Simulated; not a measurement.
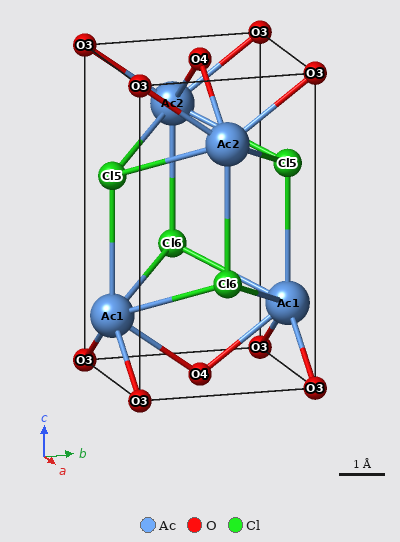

*The input geometry (ball-and-stick view of the cell of the calculation, seen slightly off an axis; atoms are numbered from 1 in the order of the input).*

**Run report: AcClO, geometry relaxation (part 1 of 2)**

AcClO (P4/nmm, 6 atoms in the cell), computed with DFT PBE, scalar-relativistic, plane waves, PAW, no spin polarisation.

Figures and captions count atoms from 1; the log counts them from 0 in places.

## What the program printed
```
Engine: dft, aarch64-unknown-linux-gnu
Pseudopotentials: kind: paw
Pseudopotential: Ac, paw, valence charge 21, recommended cutoff 590 eV (normal), Ac.paw
Pseudopotential: O, paw, valence charge 6, recommended cutoff 420 eV (normal), O.paw
Pseudopotential: Cl, paw, valence charge 7, recommended cutoff 420 eV (normal), Cl.paw
Functional definition: PBE
  parameter kappa = 0.804
  parameter beta = 0.06672455060314922
  exchange = pbe_x(kappa = kappa, mu = beta*pi^2/3)
  correlation = pbe_c(beta = beta)
Crystal: 6 atoms, lattice volume = 127.883 Å³
Basis set: ecut = 600 eV, 4289 PW (Γ), exchange–correlation on 80×80×144 points (8 copies of the dense FFT grid, shifted against one another)
Bands: 41, of which v1, the nominal top of the filled ones, is band 34 counted from 1 (33 counted from 0)
Symmetry: 16 space group operations
Space group: P4/nmm (ITA 129), of the structure as read, at distance tolerance 5.0e-5 Å
k-points: 30 of 144
Non-local potential: Ac, projectors of the file, l = 0: 3, l = 1: 3, l = 2: 3, l = 3: 3
Non-local potential: O, projectors of the file, l = 0: 2, l = 1: 2, l = 2: 1
Non-local potential: Cl, projectors of the file, l = 0: 2, l = 1: 2, l = 2: 2
PAW form: soft (Blöchl's): semilocal exchange-correlation on the pseudo side does not see the compensation charge
PAW one-centre angular grid: Ac, 590 points (default); XC on 64 Gauss nodes
PAW one-centre angular grid: O, 110 points (default); XC on 64 Gauss nodes
PAW one-centre angular grid: Cl, 110 points (default); XC on 64 Gauss nodes
Initial density: superposition of atomic densities (chi_scale 0.1, normalization cell, long waves kept (reshape's long-wave potential 0.03 eV rms))
Initial wavefunctions: pseudopotential atomic-orbital guess
Functional: x = pbe(κ = 0.804, μ = 0.2195149727645171), c = pbe(β = 0.06672455060314922)
SCF iter   1: F=—  HF=-35380.372693 eV  |F-HF|=—  |Δ(HF+E_count)|=         —  Δρ=6.62e-2  dr2=1.24e1  ethr=3.10e-3  ⟨swp⟩=16.4  Hψ=8189  notcnv=0  defer=1
preconditioner: auto → Resta (q_TF=auto, 2.456 Å⁻¹)  ε∞=4.3  [insulator: Δε(μ)=2.182 eV  Ē_g=12.002 eV  σ=0.050 eV  W_gap=1.00  n_scr=36 (ndim 8)  ℏωp=21.8 eV  f_vac=0.000  D(μ)=0.00/eV (n_scr^D=0)  ε∞_Penn≈4.3]
SCF iter   2: F=—  HF=-35376.954951 eV  |F-HF|=—  |Δ(HF+E_count)|=    3.42e0  Δρ=2.61e-2  dr2=2.54e0  ethr=3.10e-3  ⟨swp⟩=6.5  Hψ=3165  notcnv=0  defer=67
SCF iter   3: F=—  HF=-35376.148157 eV  |F-HF|=—  |Δ(HF+E_count)|=   8.07e-1  Δρ=1.85e-2  dr2=4.43e-1  ethr=3.10e-3  ⟨swp⟩=6.0  Hψ=2528  notcnv=0  defer=72
SCF iter   4: F=—  HF=-35376.050388 eV  |F-HF|=—  |Δ(HF+E_count)|=   9.78e-2  Δρ=8.27e-3  dr2=1.24e-1  ethr=6.52e-4  ⟨swp⟩=5.7  Hψ=2709  notcnv=0  defer=68
SCF iter   5: F=—  HF=-35376.032598 eV  |F-HF|=—  |Δ(HF+E_count)|=   1.78e-2  Δρ=2.20e-3  dr2=4.99e-3  ethr=1.83e-4  ⟨swp⟩=5.1  Hψ=2324  notcnv=0  defer=68
SCF iter   6: F=—  HF=-35376.036218 eV  |F-HF|=—  |Δ(HF+E_count)|=   3.62e-3  Δρ=3.49e-4  dr2=1.66e-4  ethr=7.34e-6  ⟨swp⟩=2.1  Hψ=2275  notcnv=0  defer=64
SCF iter   7: F=—  HF=-35376.036493 eV  |F-HF|=—  |Δ(HF+E_count)|=   2.75e-4  Δρ=9.37e-5  dr2=1.24e-5  ethr=2.44e-7  ⟨swp⟩=2.1  Hψ=1772  notcnv=0  defer=64
SCF iter   8: F=—  HF=-35376.036616 eV  |F-HF|=—  |Δ(HF+E_count)|=   1.24e-4  Δρ=1.81e-5  dr2=3.83e-7  ethr=1.83e-8  ⟨swp⟩=2.0  Hψ=1781  notcnv=0  defer=64
SCF iter   9: F=-35376.036617 eV  HF=-35376.036617 eV  |F-HF|=1.39e-8  |Δ(HF+E_count)|=   8.09e-7  Δρ=3.67e-6  dr2=2.15e-8  ethr=1.47e-10  ⟨swp⟩=19.8  Hψ=8944  notcnv=0
SCF 1 converged in 9 iterations: F = -35376.036617 eV  dr2 = 2.15e-8
  greatest PAW one-centre occupation: 0.994 electrons in one spin orbital (limit 2), on the Ac atom at site 1 (counted from 0), in its partial waves of l = 2
relax step   1: F+E_penalty+E_count = -35376.03661712 eV  Δ(F+E_penalty+E_count) = +0.000e0 eV  max|allowed force component| = 3.769e0 eV/Å  Δτ_max = 0.0000 Å  P = -2.204 GPa  Ω = 127.883 Å³  fix = [volume]  reactions: volume -2.204 GPa  (9 SCF iters, dr2 threshold 1.00e-7 eV, accepted)
Initial density: handed on by an earlier stage of this run
Initial wavefunctions: those handed on with the density
iter 1 solved again at ethr=1.41e-3 eV; its pass at ethr=3.10e-3 eV (dr2=9.61e-1 eV) is discarded
SCF iter   1: F=—  HF=-35377.161369 eV  |F-HF|=—  |Δ(HF+E_count)|=         —  Δρ=2.31e-2  dr2=1.00e0  ethr=1.41e-3  ⟨swp⟩=1.0  Hψ=8137  notcnv=0
preconditioner: auto → Resta (q_TF=auto, 2.456 Å⁻¹)  ε∞=3.7  [insulator: Δε(μ)=4.667 eV  Ē_g=13.370 eV  σ=0.050 eV  W_gap=1.00  n_scr=36 (ndim 8)  ℏωp=21.8 eV  f_vac=0.038  D(μ)=0.00/eV (n_scr^D=0)  ε∞_Penn≈3.7]
SCF iter   2: F=—  HF=-35376.946308 eV  |F-HF|=—  |Δ(HF+E_count)|=   2.15e-1  Δρ=1.05e-2  dr2=1.11e-1  ethr=1.41e-3  ⟨swp⟩=4.2  Hψ=2491  notcnv=0  defer=7
SCF iter   3: F=—  HF=-35376.924399 eV  |F-HF|=—  |Δ(HF+E_count)|=   2.19e-2  Δρ=4.91e-3  dr2=2.27e-2  ethr=1.64e-4  ⟨swp⟩=3.7  Hψ=2306  notcnv=0  defer=69
SCF iter   4: F=—  HF=-35376.921445 eV  |F-HF|=—  |Δ(HF+E_count)|=   2.95e-3  Δρ=1.37e-3  dr2=1.23e-3  ethr=3.34e-5  ⟨swp⟩=2.3  Hψ=1800  notcnv=0  defer=69
SCF iter   5: F=—  HF=-35376.922004 eV  |F-HF|=—  |Δ(HF+E_count)|=   5.60e-4  Δρ=2.52e-4  dr2=7.99e-5  ethr=1.81e-6  ⟨swp⟩=3.0  Hψ=2538  notcnv=0  defer=69
SCF iter   6: F=—  HF=-35376.922210 eV  |F-HF|=—  |Δ(HF+E_count)|=   2.06e-4  Δρ=4.69e-5  dr2=3.31e-6  ethr=1.18e-7  ⟨swp⟩=2.0  Hψ=1797  notcnv=0  defer=69
SCF iter   7: F=-35376.922214 eV  HF=-35376.922214 eV  |F-HF|=3.03e-7  |Δ(HF+E_count)|=   3.49e-6  Δρ=1.23e-5  dr2=2.08e-7  ethr=8.82e-10  ⟨swp⟩=15.2  Hψ=7832  notcnv=0
SCF 2 converged in 7 iterations: F = -35376.922214 eV  dr2 = 2.08e-7
relax step   2: F+E_penalty+E_count = -35376.92221412 eV  Δ(F+E_penalty+E_count) = -8.856e-1 eV  max|allowed force component| = 3.970e-1 eV/Å  Δτ_max = 0.1953 Å  P = +2.097 GPa  Ω = 127.883 Å³  energy of the carried Pulay correction = -3.532e-18 eV  fix = [volume]  reactions: volume +2.097 GPa  (7 SCF iters, dr2 threshold 6.00e-7 eV, accepted)
Basis set: ecut = 600 eV, 4273 PW (Γ), exchange–correlation on 80×80×144 points (8 copies of the dense FFT grid, shifted against one another)
iter 1 solved again at ethr=1.61e-5 eV; its pass at ethr=3.10e-3 eV (dr2=1.09e-2 eV) is discarded
SCF iter   1: F=—  HF=-35376.958303 eV  |F-HF|=—  |Δ(HF+E_count)|=         —  Δρ=2.56e-3  dr2=1.22e-2  ethr=1.61e-5  ⟨swp⟩=2.7  Hψ=7236  notcnv=0
preconditioner: auto → Resta (q_TF=auto, 2.456 Å⁻¹)  ε∞=3.7  [insulator: Δε(μ)=4.363 eV  Ē_g=13.243 eV  σ=0.050 eV  W_gap=1.00  n_scr=36 (ndim 8)  ℏωp=21.8 eV  f_vac=0.025  D(μ)=0.00/eV (n_scr^D=0)  ε∞_Penn≈3.7]
SCF iter   2: F=—  HF=-35376.955680 eV  |F-HF|=—  |Δ(HF+E_count)|=   2.62e-3  Δρ=1.11e-3  dr2=1.16e-3  ethr=1.61e-5  ⟨swp⟩=2.0  Hψ=1785  notcnv=0
SCF iter   3: F=—  HF=-35376.955524 eV  |F-HF|=—  |Δ(HF+E_count)|=   1.57e-4  Δρ=5.10e-4  dr2=2.35e-4  ethr=1.71e-6  ⟨swp⟩=2.2  Hψ=1865  notcnv=0
SCF iter   4: F=—  HF=-35376.955614 eV  |F-HF|=—  |Δ(HF+E_count)|=   9.04e-5  Δρ=1.73e-4  dr2=2.02e-5  ethr=3.46e-7  ⟨swp⟩=2.1  Hψ=1718  notcnv=0
SCF iter   5: F=—  HF=-35376.955622 eV  |F-HF|=—  |Δ(HF+E_count)|=   7.68e-6  Δρ=2.44e-5  dr2=1.12e-6  ethr=2.98e-8  ⟨swp⟩=2.2  Hψ=1844  notcnv=0
SCF iter   6: F=-35376.955622 eV  HF=-35376.955622 eV  |F-HF|=3.60e-8  |Δ(HF+E_count)|=   4.85e-7  Δρ=5.67e-6  dr2=5.57e-8  ethr=8.82e-10  ⟨swp⟩=10.3  Hψ=6625  notcnv=0
SCF 3 converged in 6 iterations: F = -35376.955622 eV  dr2 = 5.57e-8
relax step   3: F+E_penalty+E_count = -35376.95562224 eV  Δ(F+E_penalty+E_count) = -3.341e-2 eV  max|allowed force component| = 1.846e-1 eV/Å  Δτ_max = 0.0493 Å  P = +2.316 GPa  Ω = 127.883 Å³  energy of the carried Pulay correction = +2.355e-18 eV  fix = [volume]  reactions: volume +2.316 GPa  (6 SCF iters, dr2 threshold 6.00e-7 eV, accepted)
Basis set: ecut = 600 eV, 4281 PW (Γ), exchange–correlation on 80×80×144 points (8 copies of the dense FFT grid, shifted against one another)
iter 1 solved again at ethr=3.39e-6 eV; its pass at ethr=3.10e-3 eV (dr2=2.31e-3 eV) is discarded
SCF iter   1: F=—  HF=-35376.977178 eV  |F-HF|=—  |Δ(HF+E_count)|=         —  Δρ=1.89e-3  dr2=2.56e-3  ethr=3.39e-6  ⟨swp⟩=3.1  Hψ=9275  notcnv=0
preconditioner: auto → Resta (q_TF=auto, 2.456 Å⁻¹)  ε∞=3.7  [insulator: Δε(μ)=4.333 eV  Ē_g=13.215 eV  σ=0.050 eV  W_gap=1.00  n_scr=36 (ndim 8)  ℏωp=21.8 eV  f_vac=0.020  D(μ)=0.00/eV (n_scr^D=0)  ε∞_Penn≈3.7]
SCF iter   2: F=—  HF=-35376.977139 eV  |F-HF|=—  |Δ(HF+E_count)|=   3.90e-5  Δρ=9.96e-4  dr2=7.98e-4  ethr=3.39e-6  ⟨swp⟩=2.0  Hψ=1835  notcnv=0
SCF iter   3: F=—  HF=-35376.977300 eV  |F-HF|=—  |Δ(HF+E_count)|=   1.61e-4  Δρ=4.64e-4  dr2=2.23e-4  ethr=1.17e-6  ⟨swp⟩=2.0  Hψ=1722  notcnv=0
SCF iter   4: F=—  HF=-35376.977388 eV  |F-HF|=—  |Δ(HF+E_count)|=   8.81e-5  Δρ=1.13e-4  dr2=1.52e-5  ethr=3.28e-7  ⟨swp⟩=2.0  Hψ=1890  notcnv=0
SCF iter   5: F=—  HF=-35376.977391 eV  |F-HF|=—  |Δ(HF+E_count)|=   3.70e-6  Δρ=2.84e-5  dr2=8.60e-7  ethr=2.23e-8  ⟨swp⟩=2.0  Hψ=1590  notcnv=0
SCF iter   6: F=-35376.977392 eV  HF=-35376.977392 eV  |F-HF|=3.85e-8  |Δ(HF+E_count)|=   9.04e-7  Δρ=6.17e-6  dr2=4.59e-8  ethr=8.82e-10  ⟨swp⟩=9.3  Hψ=6671  notcnv=0
SCF 4 converged in 6 iterations: F = -35376.977392 eV  dr2 = 4.59e-8
relax step   4: F+E_penalty+E_count = -35376.97739227 eV  Δ(F+E_penalty+E_count) = -2.177e-2 eV  max|allowed force component| = 2.738e-2 eV/Å  Δτ_max = 0.0535 Å  P = +1.819 GPa  Ω = 127.883 Å³  energy of the carried Pulay correction = -1.177e-18 eV  fix = [volume]  reactions: volume +1.819 GPa  (6 SCF iters, dr2 threshold 6.00e-7 eV, accepted)
iter 1 solved again at ethr=1.04e-6 eV; its pass at ethr=3.10e-3 eV (dr2=7.10e-4 eV) is discarded
SCF iter   1: F=—  HF=-35376.980454 eV  |F-HF|=—  |Δ(HF+E_count)|=         —  Δρ=7.85e-4  dr2=7.19e-4  ethr=1.04e-6  ⟨swp⟩=3.1  Hψ=9085  notcnv=0
preconditioner: auto → Resta (q_TF=auto, 2.456 Å⁻¹)  ε∞=3.7  [insulator: Δε(μ)=4.336 eV  Ē_g=13.213 eV  σ=0.050 eV  W_gap=1.00  n_scr=36 (ndim 8)  ℏωp=21.8 eV  f_vac=0.021  D(μ)=0.00/eV (n_scr^D=0)  ε∞_Penn≈3.7]
SCF iter   2: F=—  HF=-35376.980374 eV  |F-HF|=—  |Δ(HF+E_count)|=   8.00e-5  Δρ=4.19e-4  dr2=2.11e-4  ethr=1.04e-6  ⟨swp⟩=2.4  Hψ=1649  notcnv=0
SCF iter   3: F=—  HF=-35376.980507 eV  |F-HF|=—  |Δ(HF+E_count)|=   1.32e-4  Δρ=2.22e-4  dr2=5.10e-5  ethr=3.10e-7  ⟨swp⟩=2.1  Hψ=1798  notcnv=0
SCF iter   4: F=—  HF=-35376.980501 eV  |F-HF|=—  |Δ(HF+E_count)|=   6.04e-6  Δρ=5.70e-5  dr2=4.35e-6  ethr=7.50e-8  ⟨swp⟩=2.0  Hψ=1890  notcnv=0
SCF iter   5: F=-35376.980502 eV  HF=-35376.980502 eV  |F-HF|=1.90e-7  |Δ(HF+E_count)|=   1.15e-6  Δρ=1.31e-5  dr2=2.60e-7  ethr=8.82e-10  ⟨swp⟩=8.1  Hψ=6988  notcnv=0
SCF 5 converged in 5 iterations: F = -35376.980502 eV  dr2 = 2.60e-7
relax step   5: F+E_penalty+E_count = -35376.98050217 eV  Δ(F+E_penalty+E_count) = -3.110e-3 eV  max|allowed force component| = 3.388e-2 eV/Å  Δτ_max = 0.0057 Å  P = +1.635 GPa  Ω = 127.883 Å³  energy of the carried Pulay correction = +4.710e-18 eV  fix = [volume]  reactions: volume +1.635 GPa  (5 SCF iters, dr2 threshold 6.00e-7 eV, accepted)
iter 1 solved again at ethr=2.56e-7 eV; its pass at ethr=3.10e-3 eV (dr2=1.74e-4 eV) is discarded
SCF iter   1: F=—  HF=-35376.980917 eV  |F-HF|=—  |Δ(HF+E_count)|=         —  Δρ=3.65e-4  dr2=1.72e-4  ethr=2.56e-7  ⟨swp⟩=3.8  Hψ=8063  notcnv=0
preconditioner: auto → Resta (q_TF=auto, 2.456 Å⁻¹)  ε∞=3.7  [insulator: Δε(μ)=4.362 eV  Ē_g=13.219 eV  σ=0.050 eV  W_gap=1.00  n_scr=36 (ndim 8)  ℏωp=21.8 eV  f_vac=0.023  D(μ)=0.00/eV (n_scr^D=0)  ε∞_Penn≈3.7]
SCF iter   2: F=—  HF=-35376.980880 eV  |F-HF|=—  |Δ(HF+E_count)|=   3.69e-5  Δρ=1.79e-4  dr2=3.11e-5  ethr=2.53e-7  ⟨swp⟩=2.8  Hψ=2143  notcnv=0
SCF iter   3: F=—  HF=-35376.981002 eV  |F-HF|=—  |Δ(HF+E_count)|=   1.22e-4  Δρ=8.65e-5  dr2=9.18e-6  ethr=4.58e-8  ⟨swp⟩=2.0  Hψ=1889  notcnv=0
SCF iter   4: F=—  HF=-35376.981001 eV  |F-HF|=—  |Δ(HF+E_count)|=   1.27e-6  Δρ=2.18e-5  dr2=5.30e-7  ethr=1.35e-8  ⟨swp⟩=2.0  Hψ=1766  notcnv=0
SCF iter   5: F=-35376.981001 eV  HF=-35376.981001 eV  |F-HF|=1.88e-8  |Δ(HF+E_count)|=   1.94e-7  Δρ=4.72e-6  dr2=2.71e-8  ethr=1.06e-10  ⟨swp⟩=8.1  Hψ=7626  notcnv=0
SCF 6 converged in 5 iterations: F = -35376.981001 eV  dr2 = 2.71e-8
relax step   6: F+E_penalty+E_count = -35376.98100093 eV  Δ(F+E_penalty+E_count) = -4.988e-4 eV  max|allowed force component| = 4.843e-3 eV/Å  Δτ_max = 0.0067 Å  P = +1.667 GPa  Ω = 127.883 Å³  energy of the carried Pulay correction = +2.590e-17 eV  fix = [volume]  reactions: volume +1.667 GPa  (5 SCF iters, dr2 threshold 7.17e-8 eV, accepted)
Basis set: ecut = 600 eV, 4273 PW (Γ), exchange–correlation on 80×80×128 points (8 copies of the dense FFT grid, shifted against one another)
Initial wavefunctions: pseudopotential atomic-orbital guess (no wavefunctions were taken with the density)
iter 1 solved again at ethr=7.21e-8 eV; its pass at ethr=3.10e-3 eV (dr2=4.90e-5 eV) is discarded
SCF iter   1: F=—  HF=-35376.980844 eV  |F-HF|=—  |Δ(HF+E_count)|=         —  Δρ=8.62e-5  dr2=2.03e-7  ethr=7.21e-8  ⟨swp⟩=4.3  Hψ=10930  notcnv=0
preconditioner: auto → Resta (q_TF=auto, 2.456 Å⁻¹)  ε∞=3.7  [insulator: Δε(μ)=4.353 eV  Ē_g=13.217 eV  σ=0.050 eV  W_gap=1.00  n_scr=36 (ndim 8)  ℏωp=21.8 eV  f_vac=0.023  D(μ)=0.00/eV (n_scr^D=0)  ε∞_Penn≈3.7]
SCF iter   2: F=—  HF=-35376.981014 eV  |F-HF|=—  |Δ(HF+E_count)|=   1.70e-4  Δρ=4.34e-5  dr2=5.66e-8  ethr=2.98e-10  ⟨swp⟩=2.0  Hψ=2062  notcnv=0
SCF iter   3: F=—  HF=-35376.981065 eV  |F-HF|=—  |Δ(HF+E_count)|=   5.06e-5  Δρ=2.95e-6  dr2=1.02e-8  ethr=8.32e-11  ⟨swp⟩=2.0  Hψ=1890  notcnv=0
SCF iter   4: F=—  HF=-35376.981065 eV  |F-HF|=—  |Δ(HF+E_count)|=   1.44e-8  Δρ=9.77e-7  dr2=8.45e-10  ethr=1.50e-11  ⟨swp⟩=2.0  Hψ=1890  notcnv=0
SCF iter   5: F=-35376.981065 eV  HF=-35376.981065 eV  |F-HF|=1.00e-9  |Δ(HF+E_count)|=   1.37e-8  Δρ=3.67e-7  dr2=1.14e-10  ethr=1.00e-12  ⟨swp⟩=9.1  Hψ=5769  notcnv=0
SCF 7 converged in 5 iterations: F = -35376.981065 eV  dr2 = 1.14e-10
relax step   7: F+E_penalty+E_count = -35376.98106501 eV  Δ(F+E_penalty+E_count) = -6.407e-5 eV  max|allowed force component| = 4.883e-3 eV/Å  Δτ_max = 0.0000 Å  P = +1.667 GPa  Ω = 127.883 Å³  fix = [volume]  reactions: volume +1.667 GPa  stress off target by 9.12e-3 GPa on what of the cell is left free  SCF on the basis re-selected at this cell (its energy is not comparable with the rows above)  (5 SCF iters)
```

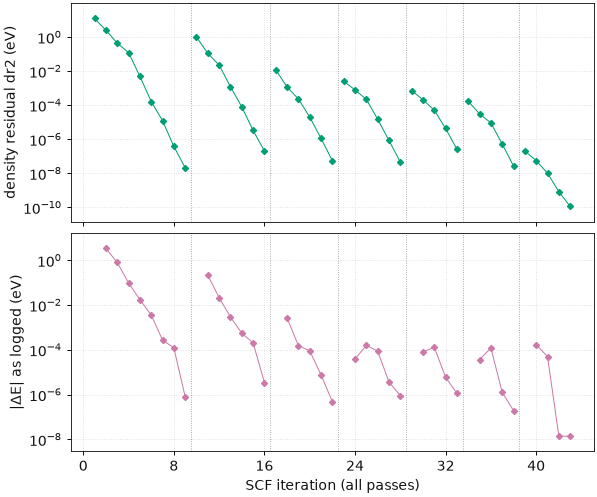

*Convergence of the self-consistent field: density residual dr2 and size of the energy change against the SCF iteration. The dotted lines part the SCF passes of the relaxation: geometry steps, rejected trials and re-solves on a re-selected basis.*

The 7 passes take 5 to 9 iterations each, 43 in all.

Cost: the PBE fixed-volume relaxation behind this (6 atoms in its input) took 19 s on 8 threads of Arm Neoverse V2, with a peak memory of 1.1 GiB. The command was `dft run input.yaml --threads 8 --pin off --max-ram 12288MiB --backend cpu --events-out ev --progress --plain --runs-dir out`. The host was shared, so the time is rough. The program was a development build.
